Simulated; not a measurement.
# Y2C monolayer: phonon inputs changed

Which inputs matter for the phonons of Y2C monolayer, and which break the run?

Main program and level: unnamed code; DFT PBEsol, scalar-relativistic, plane waves, PAW.

### Step 1. The starting structure

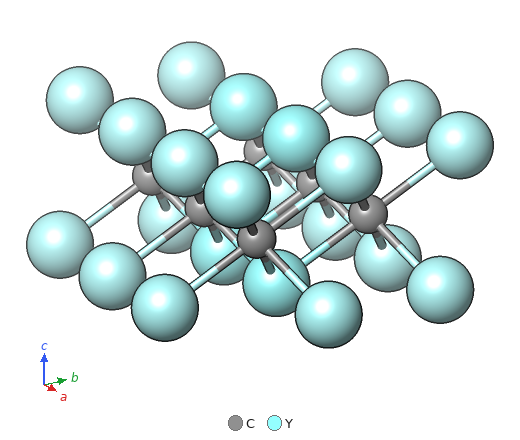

Start, viewed slightly off an axis; carbon grey, yttrium teal. 2×1×1 cells are drawn. Some periodic images of atoms are drawn too.

The cell holds 3 atoms: 1 C and 2 Y. Cell: a = 3.501 Å, b = 3.501 Å, c = 28.600 Å, α = 90.0°, β = 90.0°, γ = 120.0°. Vacuum lies along c.

### Step 2. Modes at Γ

The cell comes from relaxations at this level that are not shown. The zone centre comes first: it holds the modes that light can see, as far as symmetry allows. No field response is asked, since the mesh shows no gap.

File input.yaml:

```yaml
crystal:
  lattice:
    - [3.501497109, 0.0, 0.0]
    - [-1.7507485545, 3.0323854477, 0.0]
    - [0.0, 0.0, 28.6]
  atoms:
    - { symbol: C, position: [0.0, 0.0, 0.3496503497] }
    - { symbol: "Y", position: [0.3333333333, 0.6666666667, 0.3966000098] }
    - { symbol: "Y", position: [0.6666666667, 0.3333333333, 0.3027006896] }
  periodic: [true, true, false]
kpoints:
  mp_grid: { grid: [18, 18, 1] }
hamiltonian:
  xc: pbesol
scf:
  occupations: { method: methfessel_paxton, width: 0.15 }
output:
  eigenvalues: true
phonons:
  method: dfpt
```

Launch:

```
> dft run input.yaml --threads 8 --pin off --max-ram 14336MiB --backend cpu --events-out ev --progress --plain --runs-dir out
```

Numbers of over 12 decimals in the logs are rounded to 6 here.

The program printed:

```text
Warning: crystal.symmetry: narrowed to the stabiliser of the run's FFT grids — unitary ops 12 → 6. A phonons.method: dfpt run fills in the rows of the dynamical matrix that it does not solve by its symmetry operations, which is exact only for operations that map its FFT grids onto themselves: filled in by any other, the frequencies could depend on the order in which like atoms are typed, or, by more than the grids' own error, on where the crystal sits among the grids' points. Excluded: 6 operations. The run can therefore solve more perturbations, solve them on more k-points, or both, and cost more. [rest of the remark cut]
Engine: dft, aarch64-unknown-linux-gnu
Pseudopotentials: kind: paw
Pseudopotential: C, paw, valence charge 4, recommended cutoff 420 eV (normal), C.paw
Pseudopotential: Y, paw, valence charge 11, recommended cutoff 420 eV (normal), Y.paw
Functional definition: PBEsol
  exchange = pbesol_x
  correlation = pbesol_c
Crystal: 3 atoms, lattice volume = 303.672 Å³
Basis set: ecut = 420 eV, 5885 PW (Γ), exchange–correlation on 48×48×384 points (8 copies of the dense FFT grid, shifted against one another)
Bands: 17, of which v1, the nominal top of the filled ones, is band 13 counted from 1 (12 counted from 0)
Symmetry: 12 space group operations
k-points: 91 of 324 (irreducible under 2 space group operations, time reversal used)
Non-local potential: C, projectors of the file, l = 0: 2, l = 1: 2, l = 2: 1
Non-local potential: Y, projectors of the file, l = 0: 3, l = 1: 2, l = 2: 2, l = 3: 1
PAW form: soft (Blöchl's): semilocal exchange-correlation on the pseudo side does not see the compensation charge
PAW frozen core: C, regenerated for the run's functional, and the local potential with it (the file was generated under x = pbe(κ = 0.804, μ = 0.219515), c = pbe(β = 0.066725))
PAW frozen core: Y, regenerated for the run's functional, and the local potential with it (the file was generated under x = pbe(κ = 0.804, μ = 0.219515), c = pbe(β = 0.066725))
PAW one-centre angular grid: C, 110 points (default); XC on 64 Gauss nodes
PAW one-centre angular grid: Y, 590 points (default); XC on 64 Gauss nodes
Initial density: superposition of atomic densities (neutral atoms: chi_scale 0, normalization atom), corrected by the library's trained network
Initial wavefunctions: pseudopotential atomic-orbital guess
Functional: x = pbesol(κ = 0.804, μ = 0.123457), c = pbesol(β = 0.046)
SCF iter   1: F=—  HF=-7836.723505 eV  |F-HF|=—  |Δ(HF+E_count)|=         —  Δρ=4.82e-3  dr2=1.44e-1  ethr=1.77e-3  ⟨swp⟩=9.1  Hψ=11270  notcnv=0
preconditioner: auto → LDOS  [metal: Δε(μ)=0.059 eV  Ē_g=4.530 eV  σ=0.150 eV  W_gap=0.33  n_scr=16 (ndim 8)  ℏωp=6.7 eV  f_vac=0.704  D(μ)=2.59/eV (n_scr^D=10)  β→1.0]
SCF iter   2: F=—  HF=-7836.715809 eV  |F-HF|=—  |Δ(HF+E_count)|=   7.70e-3  S|Δr|=    0.00e0  Δρ=3.91e-3  dr2=7.17e-2  ethr=5.54e-4  ⟨swp⟩=2.6  Hψ=3193  notcnv=0
SCF iter   3: F=—  HF=-7836.702240 eV  |F-HF|=—  |Δ(HF+E_count)|=   1.36e-2  S|Δr|=    0.00e0  Δρ=3.52e-4  dr2=8.74e-4  ethr=2.76e-4  ⟨swp⟩=2.8  Hψ=2257  notcnv=0
SCF iter   4: F=—  HF=-7836.702692 eV  |F-HF|=—  |Δ(HF+E_count)|=   4.52e-4  S|Δr|=    0.00e0  Δρ=3.08e-4  dr2=6.16e-4  ethr=3.36e-6  ⟨swp⟩=3.2  Hψ=3315  notcnv=0
SCF iter   5: F=—  HF=-7836.702598 eV  |F-HF|=—  |Δ(HF+E_count)|=   9.35e-5  S|Δr|=    0.00e0  Δρ=6.47e-5  dr2=4.24e-5  ethr=2.37e-6  ⟨swp⟩=2.8  Hψ=3106  notcnv=0
SCF iter   6: F=—  HF=-7836.702617 eV  |F-HF|=—  |Δ(HF+E_count)|=   1.88e-5  S|Δr|=    0.00e0  Δρ=4.17e-5  dr2=8.96e-6  ethr=1.63e-7  ⟨swp⟩=3.2  Hψ=3253  notcnv=0
SCF iter   7: F=—  HF=-7836.702618 eV  |F-HF|=—  |Δ(HF+E_count)|=   3.32e-7  S|Δr|=    0.00e0  Δρ=9.39e-6  dr2=2.87e-7  ethr=3.45e-8  ⟨swp⟩=3.1  Hψ=3313  notcnv=0
SCF iter   8: F=—  HF=-7836.702733 eV  |F-HF|=—  |Δ(HF+E_count)|=   1.15e-4  S|Δr|=    0.00e0  Δρ=2.84e-6  dr2=3.98e-8  ethr=1.10e-9  ⟨swp⟩=3.5  Hψ=3534  notcnv=0
SCF iter   9: F=—  HF=-7836.702733 eV  |F-HF|=—  |Δ(HF+E_count)|=   2.40e-8  S|Δr|=    0.00e0  Δρ=5.36e-7  dr2=1.19e-9  ethr=1.53e-10  ⟨swp⟩=3.0  Hψ=2952  notcnv=0
SCF iter  10: F=—  HF=-7836.702733 eV  |F-HF|=—  |Δ(HF+E_count)|=   1.04e-9  S|Δr|=    0.00e0  Δρ=9.35e-8  dr2=2.67e-11  ethr=4.58e-12  ⟨swp⟩=3.7  Hψ=3786  notcnv=0
SCF iter  11: F=-7836.702733 eV  HF=-7836.702733 eV  |F-HF|=2.18e-11  |Δ(HF+E_count)|=  4.47e-10  S|Δr|=    0.00e0  Δρ=3.79e-8  dr2=5.83e-12  ethr=1.00e-12  ⟨swp⟩=12.0  Hψ=11523  notcnv=0
SCF 1 converged in 11 iterations: F = -7836.702733 eV  dr2 = 5.83e-12
  greatest PAW one-centre occupation: 0.993 electrons in one spin orbital (limit 2), on the Y atom at site 2 (counted from 0), in its partial waves of l = 0
DFPT response loops at Γ: preconditioner auto → none (partly filled bands, converged f_vac=0.701); β = 0.50; Broyden in place of MSR1
SCF converged after 11 iterations
Stability not checked: this state was not tested for a lower state beside it, because cold or Methfessel-Paxton smearing, or corrected tetrahedra, fill the levels in a way that the test cannot read (fill_not_monotonic; see scf.lower_state_search)
Free energy (F): -7836.702733 eV
Harris-Foulkes:  -7836.702733 eV  (|F-HF|=2.18e-11)
Internal energy: -7836.705985 eV  (E = F + TS)
E sigma→0 (E₀):  -7836.703546 eV
Entropy (-TS):   0.003252 eV (1.084 meV/atom)
Fermi energy:    -3.918425 eV
--- Per-component energies (eV) ---
  E_band       = -567.468489
  E_kinetic    = 700.249958
  E_local      = -33475.646460  (includes V_loc(G=0)·N_el)
  E_nonlocal   = 130.512164
  E_hartree    = 16324.776908
  E_xc         = -391.906348
  E_vxc        = -456.750967  (∫ρ·V_xc dr)
  E_paw        = -5641.725433  (= ΣΔE_a)
  E_vpaw       = -115.387079  (= ΣTr[D̂ρ^β])
  E_aug_tail   = 0.000010  (compensation charges beyond the density's cutoff)
  E_ewald      = 14516.714571
  E_core_change = 0.318646  (= ΣΔE_core)
  E_smearing   = 0.003252  (= −TS)
  E_closure    = 0.000000  (closes the sum)
  Σ components = -7836.702733   (vs F -7836.702733, Δ=0.00e0)
--- Band table (eV; the first three rows and the last of 91) ---
  k-point 0: bands = [... 9 lower, -7.9838, -5.4675, -5.4675, -5.0012, -4.2185, -2.6570, -1.8481, -1.8481]
  k-point 1: bands = [... 9 lower, -7.9125, -5.6774, -5.4526, -4.8140, -4.2091, -2.6198, -2.0274, -1.7882]
  k-point 2: bands = [... 9 lower, -7.7082, -6.0080, -5.4138, -4.5499, -4.1724, -2.5641, -2.3947, -1.6154]
  k-point 90: bands = [... 9 lower, -6.6785, -6.0372, -5.7195, -3.7618, -3.4956, -3.0047, -2.3796, -0.8121]
--- Phonons (Γ-DFPT): 6 representative perturbations + reference, on 91 of 324 k-points (Σ response iterations 29) ---
  ASR residual: 1.373e-4 → 0.000e0 eV/Å²; symmetrization residual: 6.626e-6 eV/Å²
  The last average, over the group as it would stand without the narrowing to the FFT grids, took up to 1.119e-7 eV/Å² of the zone centre's force constants
  ASR residual per site (eV/Å²): 1.37e-4 2.55e-5 2.53e-5
  Γ frequencies (cm⁻¹): 0.00 0.00 0.00 135.04 135.04 211.46 261.92 414.88 414.88
  non-analytic LO–TO correction: not included (Born effective charges unavailable; polar crystals: no LO–TO splitting at Γ)
```

Run time: 69 s. Hardware: 8 threads of Arm Neoverse V1, shared host; peak memory 2 GiB; 6.9 min of CPU time.

This step gave:

```
gap on the k-mesh                                       : 0 eV
sum-rule residual before enforcement                    : 1.37e-4 eV/Å²
point group                                             : -3m
area per atom                                           : 3.539 Å²
highest optical mode at the zone centre (no LO-TO term) : 414.9 cm⁻¹
lowest optical zone-centre mode                         : 135.0 cm⁻¹
```

Patterns of degenerate modes are one choice out of their space. Modes at Γ, with each element's share of the kinetic energy:

```
mode  frequency (cm⁻¹)  symmetry  C %  Y %
   1               0.0  acoustic    6   94
   2               0.0  acoustic    6   94
   3               0.0  acoustic    6   94
   4             135.0        Eg    0  100
   5             135.0        Eg    0  100
   6             211.5       A1g    0  100
   7             261.9       A2u   94    6
   8             414.9        Eu   94    6
   9             414.9        Eu   94    6
```

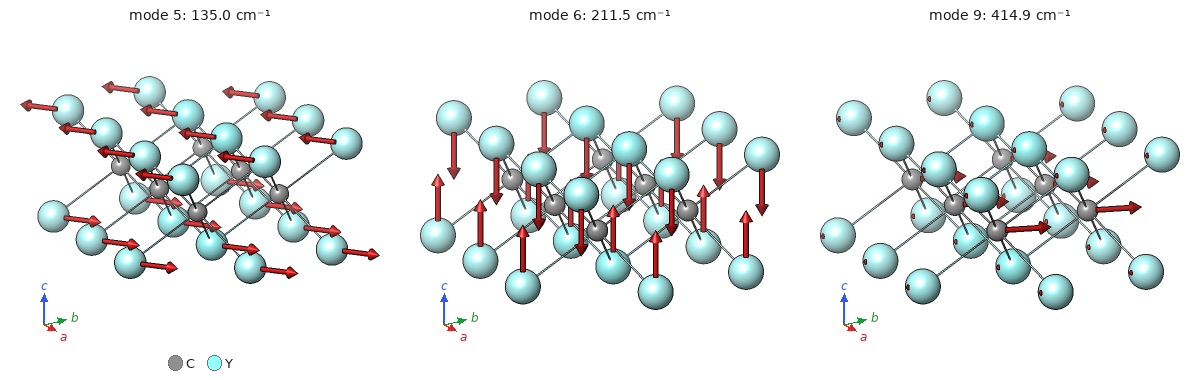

Displacement patterns of modes 5, 6 and 9 at Γ; arrows are exaggerated. 2×1×1 cells are drawn. Some periodic images of atoms are drawn too.

Before it was imposed, the acoustic sum rule was missed by 1.4e-4 eV/Å². Small misses are needed for a sound result but don't prove that mesh and cutoff are converged. The lowest optical mode is real, 135 cm⁻¹.

### Step 3. The dispersion

Stability and thermal properties need the whole zone. Linear response on a 6×6×1 q mesh gives force constants as far as a supercell of that size would.

Edit input.yaml of step 2 so:

```diff
@@ -20 +20,10 @@
   method: dfpt
+  qmesh: [6, 6, 1]
+  temperatures: { t_max: 1000, t_step: 50 }
+  qpath:
+    path:
+      - [0.0, 0.0, 0.0]
+      - [0.5, 0.0, 0.0]
+      - [0.33333333, 0.33333333, 0.0]
+      - [0.0, 0.0, 0.0]
+    npoints: 10
```

The program printed:

```text
[...]
Crystal: 3 atoms, lattice volume = 303.672 Å³
Basis set: ecut = 420 eV, 5885 PW (Γ), exchange–correlation on 48×48×384 points (8 copies of the dense FFT grid, shifted against one another)
Bands: 17, of which v1, the nominal top of the filled ones, is band 13 counted from 1 (12 counted from 0)
Symmetry: 12 space group operations
k-points: 37 of 324 (irreducible under 6 space group operations, time reversal used)
[...]
SCF iter   1: F=—  HF=-7836.723672 eV  |F-HF|=—  |Δ(HF+E_count)|=         —  Δρ=4.83e-3  dr2=1.44e-1  ethr=1.77e-3  ⟨swp⟩=9.3  Hψ=4603  notcnv=0
[...]
SCF iter  11: F=-7836.702733 eV  HF=-7836.702733 eV  |F-HF|=4.64e-11  |Δ(HF+E_count)|=  4.61e-10  S|Δr|=    0.00e0  Δρ=4.12e-8  dr2=6.58e-12  ethr=1.00e-12  ⟨swp⟩=11.7  Hψ=4657  notcnv=0
SCF 1 converged in 11 iterations: F = -7836.702733 eV  dr2 = 6.58e-12
[...]
phonons: the bands overlap, so this run is a metal and interpolates without the dipole-dipole term. If the crystal is really an insulator or semiconductor, its LO-TO splitting is missing
NSCF: frozen V_eff on 37 k-points
WARN: eigensolver did not converge in 3 slots of this pass, the one above among them; of largest residual over every band (k=35): 1 band(s) unlocked (lowest unlocked band 16, counted from 0; max residual 2.19e-5 eV among the unlocked bands, 2.19e-5 eV over every band); of lowest unlocked band (k=4): band 16
[...]
DFPT response loops at q = (0, 0, 0) (fractional): preconditioner auto → none (partly filled bands, converged f_vac=0.701); β = 0.50; Broyden in place of MSR1
[...]
SCF converged after 11 iterations
[...]
Free energy (F): -7836.702733 eV
[...]
Internal energy: -7836.705985 eV  (E = F + TS)
E sigma→0 (E₀):  -7836.703546 eV
Entropy (-TS):   0.003252 eV (1.084 meV/atom)
Fermi energy:    -3.918425 eV
[...]
--- Band table (eV; the first three rows and the last of 37) ---
  k-point 0: bands = [... 9 lower, -7.9838, -5.4675, -5.4675, -5.0012, -4.2185, -2.6570, -1.8481, -1.8481]
  k-point 1: bands = [... 9 lower, -7.9125, -5.6774, -5.4526, -4.8140, -4.2091, -2.6198, -2.0274, -1.7882]
  k-point 2: bands = [... 9 lower, -7.7082, -6.0080, -5.4138, -4.5499, -4.1724, -2.5641, -2.3947, -1.6154]
  k-point 36: bands = [... 9 lower, -6.3391, -6.3391, -5.6007, -3.2682, -3.2682, -3.2386, -2.1736, -0.4559]
--- Phonons (Γ-DFPT): 6 representative perturbations + reference (Σ response iterations 27) ---
  ASR residual: 1.281e-4 → 0.000e0 eV/Å²; symmetrization residual: 8.899e-7 eV/Å²
[...]
ASR residual per site (eV/Å²): 1.28e-4 2.84e-5 2.79e-5
  Γ frequencies (cm⁻¹): 0.00 0.00 0.00 135.04 135.04 211.46 261.92 414.88 414.88
--- Phonons (arbitrary-q DFPT): 7 irreducible q on the 6×6×1 mesh ---
  q = [0.0000, 0.0000, 0.0000] (star 1, of the zone-centre solve; hermiticity 2.22e-7, symmetrization 2.23e-13, taken by the last average 4.15e-8): -0.00 0.00 0.00 135.04 135.04 211.46 261.92 414.88 414.88
  q = [0.0000, 0.1667, 0.0000] (star 6, 9 solved perturbations on 171 of 324 k-point pairs; hermiticity 4.14e-7, symmetrization 5.39e-10, taken by the last average 1.15e-7): 30.11 60.89 91.67 139.14 147.92 204.62 337.24 406.24 422.68
[...]
q = [0.1667, 0.1667, 0.0000] (star 6, 6 solved perturbations in 1485 linear systems a pass and spin channel, the states on 324 of 324 k-point pairs; hermiticity 3.37e-7, symmetrization 4.47e-10, taken by the last average 8.09e-8): 71.11 103.02 125.56 145.35 161.36 201.99 377.85 413.26 452.61
[...]
sum rule: each row above includes the acoustic sum rule's correction from the zone centre's row sums; it moved no ω² by more than (1.70 cm⁻¹)²
  mesh force constants: q→R imaginary residual 1.38e-18; ASR residual 1.281e-4 → 0.000e0 eV/Å²; symmetrization residual 7.994e-15 eV/Å²
  interpolated dispersion: 31 rows × 9 modes
  density of states and harmonic sums: on the 24×24×1 q-mesh, interpolated from the force constants of a 6×6×1 supercell (no non-analytic term)
  largest difference from the sums on the solved wave vectors: F 2.68e-2 eV, S 3.36e-5 and C_V 6.73e-6 eV/K
  zero-point energy: 0.129790 eV/cell   skipped modes (ω ≤ 0): 3   left out of the sums: 5.79e-4 of the cell's modes: C_V's classical limit lies that fraction below 3 k_B per atom; for a crystal, a wire or a layer, F and S can be off by more, and a phonons.interpolated_qmesh denser along its periods is the remedy for the sampling
```

Wall time 14 min (8 threads); peak memory 3.7 GiB.

This step gave:

| Property | Result |
| --- | --- |
| sum-rule residual before enforcement | 1.28e-4 eV/Å² |
| lowest frequency on the path | 0 cm⁻¹ |
| highest frequency on the path or at a solved wavevector | 502.9 cm⁻¹ |
| mean frequency | 232.7 cm⁻¹ |
| lowest mode on the q mesh (acoustic modes at Γ apart) | 30.11 cm⁻¹ |
| zero-point energy per atom | 43.26 meV |
| heat capacity at 300 K | 21.95 J/(mol atoms K) |
| vibrational entropy at 300 K | 28.70 J/(mol atoms K) |
| edges of the widest gap between branches, on path and mesh | 211.5, 261.9 cm⁻¹ |

Frequencies (cm⁻¹) solved at each irreducible wavevector; negative means imaginary. Frequencies by wavevector, by row:

```
q in reciprocal lattice units  star  mode 1  mode 2  mode 3  mode 4  mode 5  mode 6  mode 7  mode 8  mode 9
                        0 0 0     1       0       0       0     135     135   211.5   261.9   414.9   414.9
                   0 0.1667 0     6    30.1    60.9    91.7   139.1   147.9   204.6   337.2   406.2   422.7
                   0 0.3333 0     6      90   107.5   127.6   140.2   168.6   203.3   384.8   403.3   471.5
                     0 -0.5 0     3   121.9   132.7   136.5   143.5   188.6   202.4   385.1   403.7   502.9
              0.1667 0.1667 0     6    71.1     103   125.6   145.3   161.4     202   377.9   413.3   452.6
              0.1667 0.3333 0    12   119.8     133   139.3   153.4   176.2   199.1   390.1   423.4   485.9
              0.3333 0.3333 0     2   140.3     145     145   172.2   172.2   190.3   381.6   459.1   459.1
```

Symmetry leaves 7 wavevectors to solve. The lowest mode among them, the acoustic zeros apart, lies at q = (0, 0.167, 0) and is real, 30.1 cm⁻¹.

### Step 4. Test: a larger cell

The change under test: a larger cell. A larger cell should soften most modes. Against the base run the input also has a 2×2×1 q mesh and a cap on SCF iterations.

Edit input.yaml of step 3 so:

```diff
@@ -2,5 +2,5 @@
   lattice:
-    - [3.501497109, 0.0, 0.0]
-    - [-1.7507485545, 3.0323854477, 0.0]
-    - [0.0, 0.0, 28.6]
+    - [3.7115869355, 0.0, 0.0]
+    - [-1.8557934677, 3.2143285745, 0.0]
+    - [0.0, 0.0, 30.316]
   atoms:
@@ -16,2 +16,3 @@
   occupations: { method: methfessel_paxton, width: 0.15 }
+  max_iter: 100
 output:
@@ -20,3 +21,3 @@
   method: dfpt
-  qmesh: [6, 6, 1]
+  qmesh: [2, 2, 1]
   temperatures: { t_max: 1000, t_step: 50 }
```

The program printed:

```text
[...]
Crystal: 3 atoms, lattice volume = 361.678 Å³
Basis set: ecut = 420 eV, 7097 PW (Γ), exchange–correlation on 50×50×432 points (8 copies of the dense FFT grid, shifted against one another)
Bands: 17, of which v1, the nominal top of the filled ones, is band 13 counted from 1 (12 counted from 0)
Symmetry: 12 space group operations
k-points: 37 of 324 (irreducible under 6 space group operations, time reversal used)
[...]
SCF iter   1: F=—  HF=-7836.261279 eV  |F-HF|=—  |Δ(HF+E_count)|=         —  Δρ=4.32e-3  dr2=1.10e-1  ethr=1.77e-3  ⟨swp⟩=8.7  Hψ=4393  notcnv=0
[...]
SCF iter  11: F=-7836.244813 eV  HF=-7836.244813 eV  |F-HF|=3.46e-11  |Δ(HF+E_count)|=  2.00e-10  S|Δr|=    0.00e0  Δρ=1.98e-8  dr2=1.44e-12  ethr=1.00e-12  ⟨swp⟩=11.3  Hψ=4328  notcnv=0
SCF 1 converged in 11 iterations: F = -7836.244813 eV  dr2 = 1.44e-12
[...]
SCF converged after 11 iterations
[...]
Free energy (F): -7836.244813 eV
[...]
Internal energy: -7836.246036 eV  (E = F + TS)
E sigma→0 (E₀):  -7836.245119 eV
Entropy (-TS):   0.001223 eV (0.408 meV/atom)
Fermi energy:    -3.808570 eV
[...]
--- Band table (eV; the first three rows and the last of 37) ---
  k-point 0: bands = [... 9 lower, -7.5241, -5.0715, -5.0715, -5.0414, -4.0245, -2.6298, -1.9632, -1.9632]
  k-point 1: bands = [... 9 lower, -7.4659, -5.3674, -5.0626, -4.7672, -4.0167, -2.5970, -2.1081, -1.9147]
  k-point 2: bands = [... 9 lower, -7.2974, -5.6756, -5.0402, -4.5212, -3.9881, -2.5414, -2.4143, -1.7745]
  k-point 36: bands = [... 9 lower, -6.0819, -6.0819, -5.3965, -3.2906, -3.2906, -3.1844, -2.2590, -0.8669]
[...]
ASR residual: 5.469e-5 → 0.000e0 eV/Å²; symmetrization residual: 1.009e-6 eV/Å²
[...]
ASR residual per site (eV/Å²): 5.47e-5 2.38e-5 2.27e-5
  Γ frequencies (cm⁻¹): -55.29 0.00 0.00 0.00 96.08 96.08 172.68 274.54 274.54
--- Phonons (arbitrary-q DFPT): 2 irreducible q on the 2×2×1 mesh ---
[...]
interpolated dispersion: 31 rows × 9 modes
[...]
zero-point energy: 0.092739 eV/cell   skipped modes (ω ≤ 0): 5, of them read as no rigid motion or as one in doubt: 2 (1.750e-2 modes/cell left out, lowest -55.29 cm⁻¹)   left out of the sums: 2.78e-3 of the cell's modes: C_V's classical limit lies that fraction below 3 k_B per atom; for a crystal, a wire or a layer, F and S can be off by more, and a phonons.interpolated_qmesh denser along its periods is the remedy for the sampling
```

Run time: 2.8 min. Hardware: 8 threads; peak memory 2 GiB.

The run finished. A setting was moved off its sound value on purpose, so it serves as a test and not as the result.

The fault put into the input: a cell 6 % too long on each side.

(Part 1 of 2 ends here.)

[Logs are printed without paths, hosts, clocks, repeated set-up lines and the standing remarks that a program may print on its own settings, such as how far it seeks lower states.]

[Hosts, paths, dates, database ids (printed as entryN), source tags and the programs' standing remarks are cut or masked in the printed files.]
